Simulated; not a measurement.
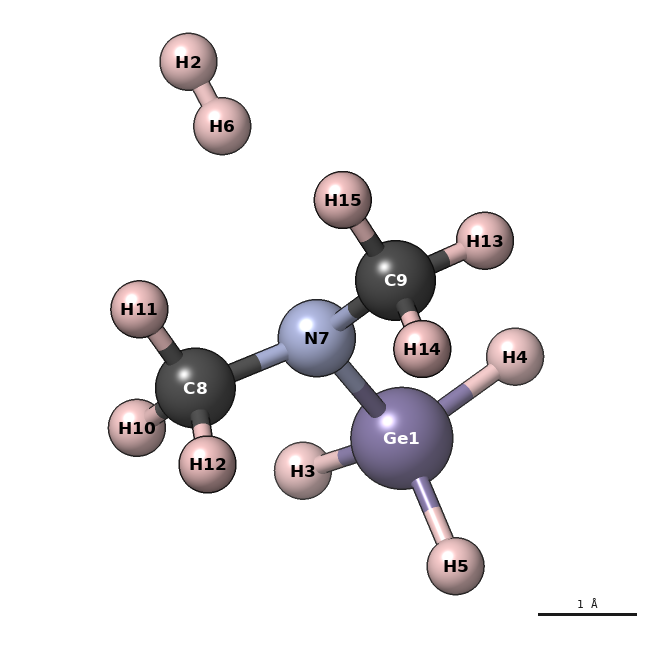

The atoms are numbered. The geometry was computed by an optimisation with PBE0-D4/def2-TZVP.

Give the bond lengths.

| bond | length (Å) |
| --- | --- |
| Ge1–H3 | 1.536 |
| Ge1–H4 | 1.536 |
| Ge1–H5 | 1.550 |
| Ge1–N7 | 1.842 |
| H2–H6 | 0.750 |
| N7–C8 | 1.444 |
| N7–C9 | 1.444 |
| C8–H10 | 1.093 |
| C8–H11 | 1.097 |
| C8–H12 | 1.103 |
| C9–H13 | 1.093 |
| C9–H14 | 1.103 |
| C9–H15 | 1.097 |

A run of the PBE0-D4/def2-TZVP calculation behind this (15 atoms in its input) took 62 s (wall time) on 8 threads of Arm Neoverse V2. The host was shared with other jobs. The program was a development build.
